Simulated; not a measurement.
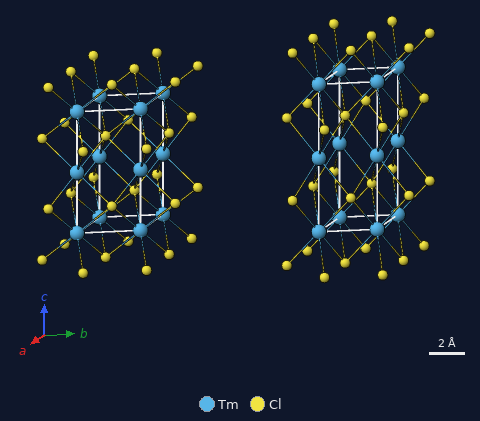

Two geometries of solid TmCl (a generated structure, set up in P6_3/mmc), drawn at one scale. One is the start of a relaxation, the other its converged end. The picture is a ball-and-stick view of the cell of the calculation, seen slightly off an axis.

Computed with DFT PBE, scalar-relativistic, plane waves, PAW; 4f electrons in the core of a trivalent norm-conserving potential. Settings: plane-wave cutoff 690 eV; k-point mesh 12 × 12 × 8; occupations gaussian; smearing width 0.1 eV; no spin polarisation; cell and atoms relaxed; force threshold 0.01 eV/Å; at most 80 steps.

### Which of the two is the end point?

The right one is the relaxed one. After 7 accepted moves (9 points after the start) the energy has fallen by 276 meV per atom. All forces vanish by symmetry, so only the cell relaxes. Pressure: −1.17 GPa at the start and 0.01 GPa at the end. At 2 points the geometry stayed and the basis and grid were re-selected for the new cell (energy shift of 18.0 meV per atom at most each time). No atom moves by more than 0.005 Å relative to the cell. The drawn cell changes as follows: a = b 3.691 → 3.388 Å (−8.2 %), c 7.220 → 8.772 Å (+21.5 %); the volume changes by +2.4 %. Some distances before and after: Tm–Tm 3.691 → 3.388 Å, Cl–Tm 2.793 → 2.939 Å. Among the angles between lasting bonds that change: Tm–Cl–Tm 80.5° → 96.5°, Cl–Tm–Cl 97.3° → 109.6°, Cl–Tm–Cl 82.7° → 70.4°. The space group stays P6_3/mmc (No. 194). Cost: 7.1 min on 1 thread of Intel(R) Xeon(R) Processor @ 2.50GHz (Skylake/Cascade Lake), with other jobs on the host, peak memory 0.6 GiB.
